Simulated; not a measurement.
Run report: Ni3Pt, geometry relaxation (part 1 of 2)

Ni3Pt (4 atoms in the cell), computed with DFT PBE, scalar-relativistic, plane waves, PAW, spin-polarised.

The structure was made by a generator, so it may or may not be a known phase. Figures and captions count atoms from 1; the log counts them from 0 in places.

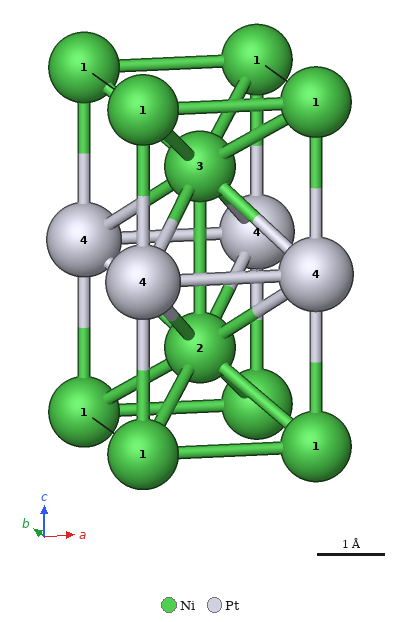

**Figure 1.** The input geometry (ball-and-stick view of the cell of the calculation, seen slightly off an axis; atoms are numbered from 1 in the order of the input). An atom can appear more than once, as a periodic image.

### Summary

- outcome: converged
- space group (tolerance 0.01 Å): Pmmm (47)
- electrons treated: 72
- free energy: −30042.2582 eV
- Fermi energy: 17.835 eV
- gap on the k-point mesh: none (metallic)
- net moment of the cell: 2.49 μB
- integrated absolute moment: 2.81 μB
- pressure: −10.40 GPa
- final volume: 51.93 Å³
- largest force (length of the vector) at the end: 0.002 eV/Å
- final cell: a = 2.687 Å, b = 3.661 Å, c = 5.279 Å, α = 90.00°, β = 90.00°, γ = 90.00°
- hardware: 4 threads of Intel Xeon @ 2.50GHz (Skylake/Cascade Lake), 189 GiB of memory available, shared host
- wall time: 4.6 min (CPU time 17 min)
- peak memory: 1.8 GiB

### Notes

Spin–orbit coupling is left out, which matters for Pt. The cell is under a tension of 10.4 GPa at this level, so it is not at its equilibrium volume.

### The input
```yaml
crystal:
  lattice:
    - [2.6896761641, 0.0, 0.0]
    - [0.0, 3.6527180149, 0.0]
    - [0.0, 0.0, 5.2855911324]
  atoms:
    - { symbol: Ni, position: [0.0, 0.0, 0.0], spin: 0.82 }
    - { symbol: Ni, position: [0.5, 0.5, 0.2369705108], spin: 0.8 }
    - { symbol: Ni, position: [0.5, 0.5, 0.7630294892], spin: 0.8 }
    - { symbol: Pt, position: [0.0, 0.0, 0.5], spin: 0.38 }
basis:
  ecutwfc: 420
kpoints:
  mp_grid: { grid: [18, 14, 10] }
hamiltonian:
  xc: pbe
scf:
  occupations: { method: gaussian, width: 0.1 }
output:
  forces: true
  stress: true
  eigenvalues: true
  populations: true
magnetization:
  spin_polarized: true
relax:
  adjacent_minimum: "off"
  f_tol: 0.01
  max_steps: 30
  cell: { stress_tol: 0.1, fix: [volume] }
```

Launch command:
```bash
dft run input.yaml --threads 4 --pin off --max-ram 8192MiB --backend cpu --events-out ev --progress --plain --runs-dir out
```

### The program's output
```
Engine: dft, x86_64-unknown-linux-gnu
Pseudopotentials: kind: paw
Pseudopotential: Ni, paw, valence charge 18, recommended cutoff 420 eV (normal), Ni.paw
Pseudopotential: Pt, paw, valence charge 18, recommended cutoff 420 eV (normal), Pt.paw
Functional definition: PBE
  parameter kappa = 0.804
  parameter beta = 0.06672455060314922
  exchange = pbe_x(kappa = kappa, mu = beta*pi^2/3)
  correlation = pbe_c(beta = beta)
Crystal: 4 atoms, lattice volume = 51.929 Å³
Basis set: ecut = 420 eV, 1013 PW (Γ), exchange–correlation on 36×50×72 points (8 copies of the dense FFT grid, shifted against one another)
Bands: 45, of which v1, the nominal top of the filled ones, is band 36 counted from 1 (35 counted from 0)
Symmetry: 8 space group operations
Space group: Pmmm (ITA 47), of the structure as read, at distance tolerance 3.7e-5 Å
Magnetic group: BNS 47.249 (UNI 347), of the structure as read, at distance tolerance 3.7e-5 Å
k-points: 480 of 2520
Non-local potential: Ni, projectors of the file, l = 0: 3, l = 1: 2, l = 2: 3, l = 3: 1
Non-local potential: Pt, projectors of the file, l = 0: 3, l = 1: 2, l = 2: 2, l = 3: 1
PAW form: soft (Blöchl's): semilocal exchange-correlation on the pseudo side does not see the compensation charge
PAW one-centre angular grid: Ni, 590 points (default); XC on 64 Gauss nodes
PAW one-centre angular grid: Pt, 590 points (default); XC on 64 Gauss nodes
Initial density: superposition of atomic densities (chi_scale 0.1, normalization cell)
Starting moments: Σ|m| = 2.8 μB on 4 of 4 sites
Initial wavefunctions: pseudopotential atomic-orbital guess
Functional: x = pbe(κ = 0.804, μ = 0.2195149727645171), c = pbe(β = 0.06672455060314922)
SCF iter   1: F=—  HF=-30039.420976 eV  |F-HF|=—  |Δ(HF+E_count)|=         —  Δρ=4.34e-2 (↑3.50e-2 ↓4.34e-2)  dr2=4.10e0  dr2_m=1.61e-1  M=2.774 μB ∫|m|=2.902 μB  β_m=0.30  ethr=3.10e-3  ⟨swp⟩=5.6  Hψ=136873  notcnv=0  defer=430
Mixer restart at iter 1: flushing history
preconditioner: auto → Kerker (q_TF=auto, 2.881 Å⁻¹)  [metal: Δε(μ)=0.000 eV  Ē_g=8.248 eV  σ=0.100 eV  W_gap=0.00  n_scr=16 (ndim 8)  ℏωp=32.6 eV  f_vac=0.000  D(μ)=7.57/eV (n_scr^D=120)]
spin=Collinear: Kerker preconditioning applied to the charge; magnetization (m = ρ↑ − ρ↓) channel mixes plain (no charge-response kernel on spin).
SCF iter   2: F=—  HF=-30040.255978 eV  |F-HF|=—  |Δ(HF+E_count)|=   8.35e-1  Δρ=3.28e-2 (↑3.28e-2 ↓3.00e-2)  dr2=3.24e0  dr2_m=5.91e-2  M=2.699 μB ∫|m|=2.866 μB  β_m=0.65  ethr=3.10e-3  ⟨swp⟩=2.0  Hψ=56145  notcnv=0  defer=2202
SCF iter   3: F=—  HF=-30042.192949 eV  |F-HF|=—  |Δ(HF+E_count)|=    1.94e0  Δρ=1.25e-2 (↑9.62e-3 ↓1.25e-2)  dr2=6.28e-1  dr2_m=4.24e-3  M=2.586 μB ∫|m|=2.839 μB  β_m=0.72  ethr=3.10e-3  ⟨swp⟩=3.0  Hψ=73479  notcnv=0  defer=2361
SCF iter   4: F=—  HF=-30042.320587 eV  |F-HF|=—  |Δ(HF+E_count)|=   1.28e-1  Δρ=2.19e-2 (↑1.42e-2 ↓2.19e-2)  dr2=6.23e-1  dr2_m=8.93e-3  M=2.458 μB ∫|m|=2.762 μB  β_m=0.69  ethr=8.73e-4  ⟨swp⟩=2.2  Hψ=71447  notcnv=0  defer=2443
SCF iter   5: F=—  HF=-30042.253409 eV  |F-HF|=—  |Δ(HF+E_count)|=   6.72e-2  Δρ=5.43e-3 (↑2.46e-3 ↓5.43e-3)  dr2=1.84e-2  dr2_m=1.50e-3  M=2.479 μB ∫|m|=2.782 μB  β_m=0.85  ethr=8.66e-4  ⟨swp⟩=2.1  Hψ=60785  notcnv=0  defer=2443
SCF iter   6: F=—  HF=-30042.264691 eV  |F-HF|=—  |Δ(HF+E_count)|=         —  Δρ=7.49e-3 (↑4.71e-3 ↓7.49e-3)  dr2=4.61e-2  dr2_m=2.00e-3  M=2.496 μB ∫|m|=2.807 μB  β_m=0.85  ethr=2.56e-5  ⟨swp⟩=2.0  Hψ=91511  notcnv=0  defer=2516
Mixer restart at iter 6: flushing history
SCF iter   7: F=—  HF=-30042.290628 eV  |F-HF|=—  |Δ(HF+E_count)|=   2.59e-2  Δρ=1.92e-2 (↑7.93e-3 ↓1.92e-2)  dr2=2.42e-1  dr2_m=1.69e-2  M=2.483 μB ∫|m|=2.797 μB  β_m=0.47  ethr=2.56e-5  ⟨swp⟩=2.2  Hψ=84267  notcnv=0  defer=2516  recentre
SCF iter   8: F=—  HF=-30042.258245 eV  |F-HF|=—  |Δ(HF+E_count)|=   3.24e-2  Δρ=1.78e-3 (↑1.51e-3 ↓1.78e-3)  dr2=2.24e-3  dr2_m=5.42e-4  M=2.494 μB ∫|m|=2.807 μB  β_m=0.78  ethr=2.56e-5  ⟨swp⟩=2.0  Hψ=89210  notcnv=0  defer=2484
SCF iter   9: F=—  HF=-30042.258303 eV  |F-HF|=—  |Δ(HF+E_count)|=   5.87e-5  Δρ=1.19e-3 (↑6.44e-4 ↓1.19e-3)  dr2=1.06e-3  dr2_m=6.10e-5  M=2.497 μB ∫|m|=2.814 μB  β_m=0.59  ethr=3.11e-6  ⟨swp⟩=2.0  Hψ=67418  notcnv=0  defer=2458
SCF iter  10: F=—  HF=-30042.257999 eV  |F-HF|=—  |Δ(HF+E_count)|=   3.04e-4  Δρ=4.36e-4 (↑1.70e-4 ↓4.36e-4)  dr2=9.44e-5  dr2_m=1.26e-5  M=2.494 μB ∫|m|=2.811 μB  β_m=0.68  ethr=1.48e-6  ⟨swp⟩=2.0  Hψ=58610  notcnv=0  defer=2484
SCF iter  11: F=—  HF=-30042.258018 eV  |F-HF|=—  |Δ(HF+E_count)|=   1.91e-5  Δρ=1.68e-4 (↑7.84e-5 ↓1.68e-4)  dr2=2.45e-5  dr2_m=1.28e-6  M=2.493 μB ∫|m|=2.810 μB  β_m=0.82  ethr=1.31e-7  ⟨swp⟩=2.1  Hψ=61262  notcnv=0  defer=2483
SCF iter  12: F=—  HF=-30042.258019 eV  |F-HF|=—  |Δ(HF+E_count)|=   1.35e-6  Δρ=1.17e-4 (↑4.10e-5 ↓1.17e-4)  dr2=1.13e-5  dr2_m=8.71e-7  M=2.493 μB ∫|m|=2.810 μB  β_m=0.91  ethr=3.40e-8  ⟨swp⟩=2.1  Hψ=53272  notcnv=0  defer=2482
SCF iter  13: F=—  HF=-30042.258019 eV  |F-HF|=—  |Δ(HF+E_count)|=   2.92e-7  Δρ=4.82e-5 (↑1.12e-5 ↓4.82e-5)  dr2=1.78e-6  dr2_m=1.74e-7  M=2.494 μB ∫|m|=2.810 μB  β_m=0.91  ethr=1.57e-8  ⟨swp⟩=1.5  Hψ=44571  notcnv=0  defer=2482
SCF iter  14: F=—  HF=-30042.258019 eV  |F-HF|=—  |Δ(HF+E_count)|=   2.19e-7  Δρ=3.29e-5 (↑4.57e-6 ↓3.29e-5)  dr2=5.13e-7  dr2_m=1.05e-7  M=2.494 μB ∫|m|=2.810 μB  β_m=0.96  ethr=2.47e-9  ⟨swp⟩=2.0  Hψ=53842  notcnv=0  defer=2480
SCF iter  15: F=—  HF=-30042.258019 eV  |F-HF|=—  |Δ(HF+E_count)|=   4.92e-8  Δρ=1.86e-5 (↑3.14e-6 ↓1.86e-5)  dr2=1.84e-7  dr2_m=3.03e-8  M=2.494 μB ∫|m|=2.810 μB  β_m=0.98  ethr=7.13e-10  ⟨swp⟩=1.0  Hψ=43213  notcnv=0  defer=2482
SCF iter  16: F=—  HF=-30042.258019 eV  |F-HF|=—  |Δ(HF+E_count)|=   2.43e-9  Δρ=3.07e-6 (↑1.17e-6 ↓3.07e-6)  dr2=7.24e-9  dr2_m=5.46e-10  M=2.494 μB ∫|m|=2.810 μB  β_m=0.99  ethr=2.56e-10  ⟨swp⟩=1.9  Hψ=49003  notcnv=0  defer=2482
SCF iter  17: F=-30042.258019 eV  HF=-30042.258019 eV  |F-HF|=9.07e-9  |Δ(HF+E_count)|=  4.37e-10  Δρ=3.65e-6 (↑6.91e-7 ↓3.65e-6)  dr2=9.60e-9  dr2_m=1.06e-9  M=2.494 μB ∫|m|=2.810 μB  ethr=1.01e-11  ⟨swp⟩=7.9  Hψ=173186  notcnv=0
SCF 1 converged in 17 iterations: F = -30042.258019 eV  dr2 = 9.60e-9
  greatest PAW one-centre occupation: 1.001 electrons in one spin orbital (limit 2), on the Ni atom at site 2 (counted from 0), in its partial waves of l = 1
relax step   1: F+E_penalty+E_count = -30042.25801884 eV  Δ(F+E_penalty+E_count) = +0.000e0 eV  max|allowed force component| = 2.417e-2 eV/Å  Δτ_max = 0.0000 Å  P = -10.439 GPa  Ω = 51.929 Å³  fix = [volume]  reactions: volume -10.439 GPa  (17 SCF iters, dr2 threshold 1.00e-7 eV, accepted)
Initial density: handed on by an earlier stage of this run
Starting moments: Σ|m| = 2.8 μB on 4 of 4 sites; this step starts from the density that it was given
Initial wavefunctions: those handed on with the density
iter 1 solved again at ethr=2.98e-8 eV; its pass at ethr=3.10e-3 eV (dr2=2.14e-5 eV) is discarded
SCF iter   1: F=—  HF=-30042.258136 eV  |F-HF|=—  |Δ(HF+E_count)|=         —  Δρ=1.34e-4 (↑1.05e-4 ↓1.34e-4)  dr2=1.59e-5  dr2_m=2.00e-6  M=2.494 μB ∫|m|=2.811 μB  β_m=0.65  ethr=2.98e-8  ⟨swp⟩=3.1  Hψ=195389  notcnv=0
preconditioner: auto → none  [metal: Δε(μ)=0.000 eV  Ē_g=8.689 eV  σ=0.100 eV  W_gap=0.00  n_scr=4 (ndim 8)  ℏωp=32.6 eV  f_vac=0.000  D(μ)=6.86/eV (n_scr^D=100)]
SCF iter   2: F=—  HF=-30042.258138 eV  |F-HF|=—  |Δ(HF+E_count)|=   1.60e-6  Δρ=7.92e-5 (↑7.92e-5 ↓7.44e-5)  dr2=1.20e-5  dr2_m=3.92e-7  M=2.494 μB ∫|m|=2.811 μB  β_m=0.36  ethr=2.21e-8  ⟨swp⟩=2.0  Hψ=68080  notcnv=0
SCF iter   3: F=—  HF=-30042.258134 eV  |F-HF|=—  |Δ(HF+E_count)|=   3.79e-6  Δρ=5.19e-5 (↑2.98e-5 ↓5.19e-5)  dr2=4.08e-7  dr2_m=3.87e-7  M=2.494 μB ∫|m|=2.811 μB  β_m=0.48  ethr=1.67e-8  ⟨swp⟩=2.0  Hψ=59527  notcnv=0
SCF iter   4: F=—  HF=-30042.258135 eV  |F-HF|=—  |Δ(HF+E_count)|=   5.98e-7  Δρ=2.36e-5 (↑1.81e-5 ↓2.36e-5)  dr2=5.32e-7  dr2_m=3.98e-8  M=2.494 μB ∫|m|=2.811 μB  β_m=0.40  ethr=5.67e-10  ⟨swp⟩=2.0  Hψ=77468  notcnv=0
SCF iter   5: F=—  HF=-30042.258135 eV  |F-HF|=—  |Δ(HF+E_count)|=   2.99e-8  Δρ=8.89e-6 (↑2.46e-6 ↓8.89e-6)  dr2=1.88e-8  dr2_m=1.01e-8  M=2.494 μB ∫|m|=2.811 μB  β_m=0.43  ethr=5.67e-10  ⟨swp⟩=2.0  Hψ=68662  notcnv=0
SCF iter   6: F=—  HF=-30042.258135 eV  |F-HF|=—  |Δ(HF+E_count)|=   9.04e-9  Δρ=3.61e-6 (↑2.15e-6 ↓3.61e-6)  dr2=3.96e-9  dr2_m=2.41e-9  M=2.494 μB ∫|m|=2.811 μB  β_m=0.56  ethr=2.61e-11  ⟨swp⟩=2.0  Hψ=60052  notcnv=0
SCF iter   7: F=—  HF=-30042.258135 eV  |F-HF|=—  |Δ(HF+E_count)|=   5.28e-9  Δρ=2.60e-6 (↑7.25e-7 ↓2.60e-6)  dr2=2.89e-9  dr2_m=7.18e-10  M=2.494 μB ∫|m|=2.811 μB  β_m=0.58  ethr=5.50e-12  ⟨swp⟩=2.0  Hψ=62346  notcnv=0
SCF iter   8: F=-30042.258135 eV  HF=-30042.258135 eV  |F-HF|=6.81e-8  |Δ(HF+E_count)|=   4.35e-9  Δρ=1.08e-5 (↑1.74e-6 ↓1.08e-5)  dr2=7.32e-8  dr2_m=1.06e-8  M=2.494 μB ∫|m|=2.811 μB  ethr=4.02e-12  ⟨swp⟩=2.0  Hψ=125308  notcnv=0
SCF 2 converged in 8 iterations: F = -30042.258135 eV  dr2 = 7.32e-8
relax step   2: F+E_penalty+E_count = -30042.25813469 eV  Δ(F+E_penalty+E_count) = -1.158e-4 eV  max|allowed force component| = 1.691e-2 eV/Å  Δτ_max = 0.0012 Å  P = -10.425 GPa  Ω = 51.929 Å³  energy of the carried Pulay correction = +1.617e-15 eV  fix = [volume]  reactions: volume -10.425 GPa  (8 SCF iters, dr2 threshold 7.87e-8 eV, accepted)
iter 1 solved again at ethr=1.36e-7 eV; its pass at ethr=3.10e-3 eV (dr2=9.76e-5 eV) is discarded
SCF iter   1: F=—  HF=-30042.258208 eV  |F-HF|=—  |Δ(HF+E_count)|=         —  Δρ=2.64e-4 (↑2.20e-4 ↓2.64e-4)  dr2=8.14e-5  dr2_m=7.99e-6  M=2.494 μB ∫|m|=2.811 μB  β_m=0.65  ethr=1.36e-7  ⟨swp⟩=2.7  Hψ=180748  notcnv=0
preconditioner: auto → none  [metal: Δε(μ)=0.000 eV  Ē_g=8.691 eV  σ=0.100 eV  W_gap=0.00  n_scr=4 (ndim 8)  ℏωp=32.6 eV  f_vac=0.000  D(μ)=6.85/eV (n_scr^D=100)]
SCF iter   2: F=—  HF=-30042.258226 eV  |F-HF|=—  |Δ(HF+E_count)|=   1.77e-5  Δρ=1.65e-4 (↑1.65e-4 ↓1.50e-4)  dr2=6.18e-5  dr2_m=1.69e-6  M=2.494 μB ∫|m|=2.811 μB  β_m=0.35  ethr=1.13e-7  ⟨swp⟩=2.0  Hψ=70478  notcnv=0
SCF iter   3: F=—  HF=-30042.258207 eV  |F-HF|=—  |Δ(HF+E_count)|=   1.91e-5  Δρ=9.98e-5 (↑6.31e-5 ↓9.98e-5)  dr2=1.53e-6  dr2_m=1.61e-6  M=2.494 μB ∫|m|=2.811 μB  β_m=0.47  ethr=8.58e-8  ⟨swp⟩=2.0  Hψ=59538  notcnv=0
SCF iter   4: F=—  HF=-30042.258209 eV  |F-HF|=—  |Δ(HF+E_count)|=   2.32e-6  Δρ=4.59e-5 (↑3.56e-5 ↓4.59e-5)  dr2=1.82e-6  dr2_m=1.66e-7  M=2.494 μB ∫|m|=2.811 μB  β_m=0.40  ethr=2.12e-9  ⟨swp⟩=2.0  Hψ=77873  notcnv=0
SCF iter   5: F=—  HF=-30042.258209 eV  |F-HF|=—  |Δ(HF+E_count)|=   4.83e-8  Δρ=1.85e-5 (↑5.53e-6 ↓1.85e-5)  dr2=7.48e-8  dr2_m=4.31e-8  M=2.494 μB ∫|m|=2.811 μB  β_m=0.42  ethr=2.12e-9  ⟨swp⟩=2.0  Hψ=69393  notcnv=0
SCF iter   6: F=—  HF=-30042.258209 eV  |F-HF|=—  |Δ(HF+E_count)|=   5.21e-8  Δρ=6.91e-6 (↑2.79e-6 ↓6.91e-6)  dr2=1.63e-8  dr2_m=6.00e-9  M=2.494 μB ∫|m|=2.811 μB  β_m=0.55  ethr=1.04e-10  ⟨swp⟩=2.0  Hψ=60066  notcnv=0
SCF iter   7: F=—  HF=-30042.258209 eV  |F-HF|=—  |Δ(HF+E_count)|=   2.05e-8  Δρ=4.22e-6 (↑1.50e-6 ↓4.22e-6)  dr2=8.14e-9  dr2_m=1.93e-9  M=2.494 μB ∫|m|=2.811 μB  β_m=0.60  ethr=2.27e-11  ⟨swp⟩=2.0  Hψ=62259  notcnv=0
SCF iter   8: F=—  HF=-30042.258209 eV  |F-HF|=—  |Δ(HF+E_count)|=   5.30e-9  Δρ=2.44e-6 (↑1.89e-6 ↓2.44e-6)  dr2=3.91e-9  dr2_m=9.13e-10  M=2.494 μB ∫|m|=2.811 μB  β_m=0.57  ethr=1.13e-11  ⟨swp⟩=2.0  Hψ=71874  notcnv=0
SCF iter   9: F=—  HF=-30042.258209 eV  |F-HF|=—  |Δ(HF+E_count)|=   2.08e-9  Δρ=1.37e-6 (↑3.66e-7 ↓1.37e-6)  dr2=5.55e-10  dr2_m=3.26e-10  M=2.494 μB ∫|m|=2.811 μB  β_m=0.78  ethr=5.43e-12  ⟨swp⟩=2.0  Hψ=58503  notcnv=0
SCF iter  10: F=-30042.258209 eV  HF=-30042.258209 eV  |F-HF|=1.45e-8  |Δ(HF+E_count)|=   1.48e-9  Δρ=4.96e-6 (↑6.46e-7 ↓4.96e-6)  dr2=1.56e-8  dr2_m=2.24e-9  M=2.494 μB ∫|m|=2.811 μB  ethr=1.00e-12  ⟨swp⟩=1.9  Hψ=119486  notcnv=0
the search or the solves at the SCF's close seem to have found levels that the self-consistency loop had missed (the run counts 1). By its estimate they hold under 1e-12 electrons; where the run keeps them, the occupations were computed again with them
SCF 3 converged in 10 iterations: F = -30042.258209 eV  dr2 = 1.56e-8
relax step   3: F+E_penalty+E_count = -30042.25820908 eV  Δ(F+E_penalty+E_count) = -7.439e-5 eV  max|allowed force component| = 1.633e-3 eV/Å  Δτ_max = 0.0027 Å  P = -10.398 GPa  Ω = 51.929 Å³  fix = [volume]  reactions: volume -10.398 GPa  (10 SCF iters, dr2 threshold 1.79e-8 eV, accepted)
Initial wavefunctions: pseudopotential atomic-orbital guess (no wavefunctions were taken with the density)
iter 1 solved again at ethr=1.37e-8 eV; its pass at ethr=3.10e-3 eV (dr2=9.89e-6 eV) is discarded
```
